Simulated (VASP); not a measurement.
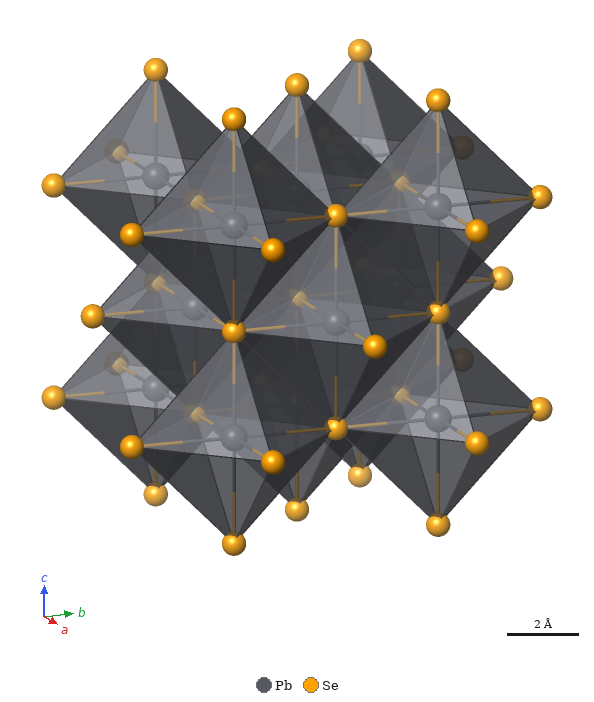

Fig. 1: The structure as given in the input (polyhedral view of the cell 4 times as large as that of the calculation, set on its symmetry axes, seen slightly off an axis; polyhedra are completed across the faces of the cell). An atom can appear more than once, as a periodic image.

## Band-structure run, with input and output: PbSe

The run: band-structure run of PbSe (2 atoms in the cell). Method and program: Kohn-Sham DFT of a periodic cell, r2SCAN, VASP PAW PBE potentials, recommended, no spin polarisation (VASP 6.6.1).

The structure was built on a prototype by a generator; it need not be a known phase.

INCAR
```
SYSTEM = PbSe
PREC = Accurate
ENCUT = 520
EDIFF = 1E-6
ISMEAR = 0
SIGMA = 0.02
LREAL = .FALSE.
LASPH = .TRUE.
NELM = 100
ALGO = Normal
ISIF = 2
LWAVE = .FALSE.
LCHARG = .FALSE.
METAGGA = R2SCAN
LMIXTAU = .TRUE.
NBANDS = 17
```

KPOINTS
```
regular mesh
0
G
  10 10 10
  0 0 0
```

KPOINTS_OPT
```
path GXWKGLUWLK,UX
20
line-mode
reciprocal
 0.0000000000  0.0000000000  0.0000000000  G
 0.5000000000  0.0000000000  0.5000000000  X

 0.5000000000  0.0000000000  0.5000000000  X
 0.5000000000  0.2500000000  0.7500000000  W

 0.5000000000  0.2500000000  0.7500000000  W
 0.3750000000  0.3750000000  0.7500000000  K

 0.3750000000  0.3750000000  0.7500000000  K
 0.0000000000  0.0000000000  0.0000000000  G

 0.0000000000  0.0000000000  0.0000000000  G
 0.5000000000  0.5000000000  0.5000000000  L

 0.5000000000  0.5000000000  0.5000000000  L
 0.6250000000  0.2500000000  0.6250000000  U

 0.6250000000  0.2500000000  0.6250000000  U
 0.5000000000  0.2500000000  0.7500000000  W

 0.5000000000  0.2500000000  0.7500000000  W
 0.5000000000  0.5000000000  0.5000000000  L

 0.5000000000  0.5000000000  0.5000000000  L
 0.3750000000  0.3750000000  0.7500000000  K

 0.6250000000  0.2500000000  0.6250000000  U
 0.5000000000  0.0000000000  0.5000000000  X
```

POSCAR
```
PbSe                                    
1.0
    0.0000000000      3.0894112112      3.0894112112
    3.0894112112      0.0000000000      3.0894112112
    3.0894112112      3.0894112112      0.0000000000
  Pb              Se            
     1     1
Direct
     0.0000000000000000    0.0000000000000000    0.0000000000000000
     0.5000000000000000    0.5000000000000000    0.5000000000000000
```

Run on 1 thread of Intel Xeon (Sapphire Rapids), 360 GiB of memory available, shared host.

Run as:
```bash
cat potpaw_PBE.64/Pb_d/POTCAR potpaw_PBE.64/Se/POTCAR > POTCAR
mpirun -np 1 vasp_std > vasp.out
```

OSZICAR
```
N       E                     dE             d eps       ncg     rms          rms(c)
DAV:   1     0.926432243047E+02    0.92643E+02   -0.96871E+03  1606   0.120E+03
DAV:   2    -0.648617935302E+02   -0.15751E+03   -0.15221E+03  1709   0.310E+02
DAV:   3    -0.764150014757E+02   -0.11553E+02   -0.11394E+02  2070   0.900E+01
DAV:   4    -0.766880645840E+02   -0.27306E+00   -0.27285E+00  1969   0.153E+01
DAV:   5    -0.766976664058E+02   -0.96018E-02   -0.96014E-02  2310   0.279E+00    0.295E+00
DAV:   6    -0.717104362856E+02    0.49872E+01   -0.24406E+00  1992   0.257E+01    0.217E+00
DAV:   7    -0.718316266657E+02   -0.12119E+00   -0.80727E-01  1672   0.943E+00    0.122E+00
DAV:   8    -0.718361979026E+02   -0.45712E-02   -0.75983E-01  1604   0.524E+00    0.623E-01
DAV:   9    -0.719191803839E+02   -0.82982E-01   -0.11546E-01  1681   0.239E+00    0.428E-01
DAV:  10    -0.719154532404E+02    0.37271E-02   -0.49922E-02  1935   0.169E+00    0.159E-01
[... 41 further cycles ...]
DAV:   8    -0.653855071898E+04   -0.21665E-05     1673
DAV:   9    -0.653855071939E+04   -0.41713E-06     1370
       N       E                     dE             ncg
DAV:   1     0.222856690985E+05   -0.81104E+04      416
DAV:   2     0.204660841577E+05   -0.18196E+04      418
DAV:   3     0.203372880279E+05   -0.12880E+03      549
DAV:   4     0.203344258401E+05   -0.28622E+01      536
DAV:   5     0.203343188789E+05   -0.10696E+00      646
DAV:   6     0.203343137149E+05   -0.51640E-02      599
DAV:   7     0.203343136812E+05   -0.33726E-04      648
DAV:   8     0.203343136807E+05   -0.49564E-06      456
```

Parts of OUTCAR
```
SYSTEM = PbSe
   PREC = Accurate
   ENCUT = 520
   EDIFF = 1E-6
   ISMEAR = 0
   LREAL = .FALSE.
   LASPH = .TRUE.
   NELM = 100
   ISIF = 2
   METAGGA = R2SCAN

 ion  position               nearest neighbor table
   1  0.000  0.000  0.000-   2 3.09   2 3.09   2 3.09   2 3.09   2 3.09   2 3.09
   2  0.500  0.500  0.500-   1 3.09   1 3.09   1 3.09   1 3.09   1 3.09   1 3.09

  LATTYP: Found a face centered cubic cell.
 ALAT       =     6.1788224224

  Lattice vectors:

 A1 = (   0.0000000000,   3.0894112112,   3.0894112112)
 A2 = (   3.0894112112,   0.0000000000,   3.0894112112)
 A3 = (   3.0894112112,   3.0894112112,   0.0000000000)

Analysis of symmetry for initial positions (statically):
=====================================================================
 Subroutine PRICEL returns:
 Original cell was already a primitive cell.

 Routine SETGRP: Setting up the symmetry group for a
 face centered cubic supercell.

 Subroutine GETGRP returns: Found 48 space group operations
 (whereof 48 operations were pure point group operations)
 out of a pool of 48 trial point group operations.

The static configuration has the point symmetry O_h .

Analysis of symmetry for dynamics (positions and initial velocities):
=====================================================================
 Subroutine PRICEL returns:
 Original cell was already a primitive cell.

 Routine SETGRP: Setting up the symmetry group for a
 face centered cubic supercell.

 Subroutine GETGRP returns: Found 48 space group operations
 (whereof 48 operations were pure point group operations)
 out of a pool of 48 trial point group operations.

The dynamic configuration has the point symmetry O_h .

 Subroutine INISYM returns: Found 48 space group operations
 (whereof 48 operations are pure point group operations),
 and found     1 'primitive' translations

----------------------------------------------------------------------------------------

                                     Primitive cell

  volume of cell :      58.9735

  direct lattice vectors                    reciprocal lattice vectors
     0.000000000  3.089411211  3.089411211    -0.161843136  0.161843136  0.161843136
     3.089411211  0.000000000  3.089411211     0.161843136 -0.161843136  0.161843136
     3.089411211  3.089411211  0.000000000     0.161843136  0.161843136 -0.161843136

  length of vectors
     4.369087235  4.369087235  4.369087235     0.280320535  0.280320535  0.280320535

  position of ions in fractional coordinates (direct lattice)
     0.000000000  0.000000000  0.000000000
     0.500000000  0.500000000  0.500000000

  ion indices of the primitive-cell ions
   primitive index   ion index
                 1           1
                 2           2

----------------------------------------------------------------------------------------

 KPOINTS: regular mesh

Automatic generation of k-mesh.
 Grid dimensions read from file:
 generate k-points for:   10   10   10

 Generating k-lattice:

  Cartesian coordinates                     Fractional coordinates (reciprocal lattice)
    -0.016184314  0.016184314  0.016184314     0.100000000  0.000000000  0.000000000
     0.016184314 -0.016184314  0.016184314     0.000000000  0.100000000  0.000000000
     0.016184314  0.016184314 -0.016184314     0.000000000  0.000000000  0.100000000

  Length of vectors
     0.028032054  0.028032054  0.028032054

  Shift w.r.t. Gamma in fractional coordinates (k-lattice)
     0.000000000  0.000000000  0.000000000

 Subroutine IBZKPT returns following result:
 ===========================================

 Found     47 irreducible k-points:

 Following reciprocal coordinates:
            Coordinates               Weight
  0.000000  0.000000  0.000000      1.000000
  0.100000  0.000000  0.000000      8.000000
  0.200000  0.000000  0.000000      8.000000
  0.300000  0.000000  0.000000      8.000000
  0.400000  0.000000  0.000000      8.000000
  0.500000  0.000000  0.000000      4.000000
  0.100000  0.100000  0.000000      6.000000
  0.200000  0.100000  0.000000     24.000000
  0.300000  0.100000  0.000000     24.000000
  0.400000  0.100000  0.000000     24.000000
  0.500000  0.100000  0.000000     24.000000
 -0.400000  0.100000  0.000000     24.000000
 -0.300000  0.100000  0.000000     24.000000
 -0.200000  0.100000  0.000000     24.000000
 -0.100000  0.100000  0.000000     12.000000
  0.200000  0.200000  0.000000      6.000000
  0.300000  0.200000  0.000000     24.000000
  0.400000  0.200000  0.000000     24.000000
  0.500000  0.200000  0.000000     24.000000
 -0.400000  0.200000  0.000000     24.000000
 -0.300000  0.200000  0.000000     24.000000
 -0.200000  0.200000  0.000000     12.000000
  0.300000  0.300000  0.000000      6.000000
  0.400000  0.300000  0.000000     24.000000
 [... further k-points ...]
   k-points           NKPTS =     47   k-points in BZ     NKDIM =     47   number of bands    NBANDS=     17
   number of dos      NEDOS =    301   number of ions     NIONS =      2
   total plane-waves  NPLWV =  32768
   dimension x,y,z NGX =    32 NGY =   32 NGZ =   32
   dimension x,y,z NGXF=    64 NGYF=   64 NGZF=   64
   ions per type =               1   1
   NGX,Y,Z   is equivalent  to a cutoff of  12.18, 12.18, 12.18 a.u.
   NGXF,Y,Z  is equivalent  to a cutoff of  24.35, 24.35, 24.35 a.u.
 SYSTEM =  PbSe
   PREC   = accura    normal or accurate (medium, high low for compatibility)
   ISTART =      0    job   : 0-new  1-cont  2-samecut
   ICHARG =      2    charge: 1-file 2-atom 10-const
   ISPIN  =      1    spin polarized calculation?
   LNONCOLLINEAR =      F non collinear calculations
   LSORBIT =      F    spin-orbit coupling
   LASPH  =      T    aspherical Exc in radial PAW
   ENCUT  =  520.0 eV  38.22 Ry    6.18 a.u.   8.12  8.12  8.12*2*pi/ulx,y,z
   NELM   =    100;   NELMIN=  2; NELMDL= -5     # of ELM steps
   EDIFF  = 0.1E-05   stopping-criterion for ELM
   LREAL  =      F    real-space projection
   EDIFFG = 0.1E-04   stopping-criterion for IOM
   NSW    =      0    number of steps for IOM
   IBRION =     -1    ionic relax: 0-MD 1-quasi-New 2-CG
   NFREE  =      0    steps in history (QN), initial steepest desc. (CG)
   ISIF   =      2    stress and relaxation
   ISYM   =      2    0-nonsym 1-usesym 2-fastsym
   POTIM  = 0.5000    time-step for ionic-motion
   TEBEG  =    0.0;   TEEND  =   0.0 temperature during run
   PSTRESS=    0.0 pullay stress
   NELECT =      20.0000    total number of electrons
   NUPDOWN=      -1.0000    fix difference up-down
   EMIN   =  10.00;   EMAX   =-10.00  energy-range for DOS
   EFERMI =   0.00;   METHOD = LEGACY
   ISMEAR =     0;   SIGMA  =   0.02  broadening in eV -4-tet -1-fermi 0-gaus
   EFERMI_NEDOS =   21; number of points for ismear=-14 and -15
   IALGO  =     38    algorithm
   IMIX   =      4    mixing-type and parameters
     AMIX     =   0.40;   BMIX     =  1.00
     AMIX_MAG =   1.60;   BMIX_MAG =  1.00
  volume/ion in A,a.u.               =      29.49       198.99
  Fermi-wavevector in a.u.,A,eV,Ry     =   1.141649  2.157403 17.733310  1.303362
  Thomas-Fermi vector in A             =   2.278348
   LORBIT       =      0    0 simple, 1 ext, 2 COOP (PROOUT), +10 PAW based schemes
   METAGGA = R2SCAN    functional components
   LHFCALC =     F    Hartree Fock is set to
   AEXX    =    0.0000 exact exchange contribution
   IVDW    =     0    specifies the selected vdW correction
   LEPSILON=     F    determine dielectric tensor
   LRPA    =     F    only Hartree local field effects (RPA)
 non-spin polarized calculation
 Gauss-broadening in eV      SIGMA  =   0.02
  energy-cutoff  :      520.00
  volume of cell :       58.97
 maximum number of plane-waves:      1604
   NGX = 17   NGY = 17   NGZ = 17

 number of electron      19.9999993 magnetization

 Free energy of the ion-electron system (eV)
  ---------------------------------------------------
  ext. energy  EPLUGINS =         0.00000000
  ---------------------------------------------------
  free energy    TOTEN  =       -71.93896367 eV

  energy without entropy =      -71.93896367  energy(sigma->0) =      -71.93896367

 E-fermi :   4.6567     XC(G=0):  -9.9292     alpha+bet : -9.9394

 val. band max:        4.5474991732   @ k =   0.5000   0.0000   0.0000
 cond. band min:       5.2200072728   @ k =   0.5000   0.0000   0.0000
 fundamental gap:      0.6725080996
 Fermi energy:         4.6567175807

 k-point     1 :       0.0000    0.0000    0.0000
  band No.  band energies     occupation
      1     -12.8528      2.00000
      2     -12.8528      2.00000
      3     -12.8528      2.00000
      4     -12.8481      2.00000
      5     -12.8481      2.00000
      6      -9.3349      2.00000
      7      -1.8319      2.00000
      8       2.6757      2.00000
      9       2.6757      2.00000
     10       2.6757      2.00000
     11       9.5450      0.00000
     12       9.5450      0.00000
     13       9.5450      0.00000
     14      11.5887      0.00000
     15      11.5887      0.00000
     16      11.5887      0.00000
     17      13.2772      0.00000

 k-point     2 :       0.1000    0.0000    0.0000
  band No.  band energies     occupation
      1     -12.8525      2.00000
      2     -12.8522      2.00000
      3     -12.8522      2.00000
      4     -12.8481      2.00000
      5     -12.8481      2.00000
      6      -9.2597      2.00000
      7      -2.0964      2.00000
      8       2.7023      2.00000
      9       2.7023      2.00000
     10       2.8686      2.00000
     11       8.8097      0.00000
     12       9.0873      0.00000
     13       9.0873      0.00000
     14      11.4250      0.00000
     15      11.8160      0.00000
     16      11.8160      0.00000
     17      14.0101      0.00000

 k-point     3 :       0.2000    0.0000    0.0000
  band No.  band energies     occupation
      1     -12.8571      2.00000
      2     -12.8571      2.00000
      3     -12.8516      2.00000
      4     -12.8417      2.00000
      5     -12.8417      2.00000
      6      -9.0464      2.00000
      7      -2.7354      2.00000
      8       2.7806      2.00000
      9       2.7806      2.00000
     10       3.3066      2.00000
     11       7.5883      0.00000
     12       8.2004      0.00000
     13       8.2004      0.00000
     14      11.4021      0.00000
     15      12.4016      0.00000
     16      12.4016      0.00000
     17      15.4490      0.00000

 k-point     4 :       0.3000    0.0000    0.0000
  band No.  band energies     occupation
      1     -12.8641      2.00000
      2     -12.8641      2.00000
      3     -12.8507      2.00000
      4     -12.8328      2.00000
      5     -12.8328      2.00000
      6      -8.7387      2.00000
      7      -3.4797      2.00000
      8       2.8993      2.00000
      9       2.8993      2.00000
     10       3.7903      2.00000
     11       6.4995      0.00000
     12       7.3589      0.00000
     13       7.3589      0.00000
     14      11.8634      0.00000
     15      13.2940      0.00000
     16      13.2940      0.00000
     17      16.7869      0.00000

 k-point     5 :       0.4000    0.0000    0.0000
  band No.  band energies     occupation
      1     -12.8699      2.00000
      2     -12.8699      2.00000
      3     -12.8500      2.00000
      4     -12.8255      2.00000
      5     -12.8255      2.00000
      6      -8.4353      2.00000
      7      -4.0900      2.00000
      8       3.0202      2.00000
      9       3.0202      2.00000
     10       4.2463      2.00000
     11       5.6565      0.00000
     12       6.7650      0.00000
     13       6.7650      0.00000
     14      12.7883      0.00000
     15      14.4252      0.00000
     16      14.4252      0.00000
     17      16.1696      0.00000

 [... the levels of 18 k-points are left out ...]

 k-point    24 :       0.4000    0.3000    0.0000
  band No.  band energies     occupation
      1     -12.9304      2.00000
      2     -12.8630      2.00000
      3     -12.8385      2.00000
      4     -12.8231      2.00000
      5     -12.8206      2.00000
      6      -8.2799      2.00000
      7      -3.2403      2.00000
      8       1.1654      2.00000
      9       1.6864      2.00000
     10       1.8189      2.00000
     11       8.7469      0.00000
     12       9.1342      0.00000
     13       9.6735      0.00000
     14      10.0635      0.00000
     15      15.5737      0.00000
     16      15.8393      0.00000
     17      16.5844      0.00000

 [... further k-points ...]

------------------------ aborting loop because EDIFF is reached ----------------------------------------

  FORCE on cell =-STRESS in cart. coord.  units (eV):
  Direction    XX          YY          ZZ          XY          YZ          ZX
  --------------------------------------------------------------------------------------
  -------------------------------------------------------------------------------------
  Total       -0.0058011     -0.0058011     -0.0058011      0.0000000      0.0000000      0.0000000
  in kB       -0.1576015     -0.1576015     -0.1576015      0.0000000      0.0000000      0.0000000
  external PRESSURE =      -0.1576015 kB  Pullay stress =       0.0000000 kB

 VOLUME and BASIS-vectors are now :
 -----------------------------------------------------------------------------
  energy-cutoff  :      520.00
  volume of cell :       58.97
      direct lattice vectors                 reciprocal lattice vectors
     0.000000000  3.089411211  3.089411211    -0.161843136  0.161843136  0.161843136
     3.089411211  0.000000000  3.089411211     0.161843136 -0.161843136  0.161843136
     3.089411211  3.089411211  0.000000000     0.161843136  0.161843136 -0.161843136

 POSITION                                       TOTAL-FORCE (eV/Angst)
 -----------------------------------------------------------------------------------
      0.00000      0.00000      0.00000        -0.000000      0.000000     -0.000000
      3.08941      3.08941      3.08941         0.000000     -0.000000      0.000000
 -----------------------------------------------------------------------------------
    total drift:                                0.000000     -0.000000     -0.000000

  FREE ENERGIE OF THE ION-ELECTRON SYSTEM (eV)
  ---------------------------------------------------
  free  energy   TOTEN  =       -71.9389636699 eV

  energy  without entropy=      -71.9389636699  energy(sigma->0) =      -71.93896367
```

CONTCAR
```
PbSe
   1.00000000000000
     0.0000000000000000    3.0894112111999998    3.0894112111999998
     3.0894112111999998    0.0000000000000000    3.0894112111999998
     3.0894112111999998    3.0894112111999998    0.0000000000000000
  Pb              Se
     1     1
Direct
     0.0000000000000000    0.0000000000000000    0.0000000000000000
     0.5000000000000000    0.5000000000000000    0.5000000000000000

  0.00000000E+00  0.00000000E+00  0.00000000E+00
  0.00000000E+00  0.00000000E+00  0.00000000E+00
```

Results in brief

```tsv
quantity	value
outcome	converged
space group (tolerance 0.01 Å)	Fm-3m (225)
electrons treated	20
free energy	−71.9390 eV
gap on the k-point mesh	0.67 eV
gap on the band path	0.67 eV
pressure	−0.02 GPa
largest force (length of the vector)	under 0.001 eV/Å
wall time	4.5 min
peak memory	0.23 GiB
```

Spin–orbit coupling is left out, which matters for Pb.
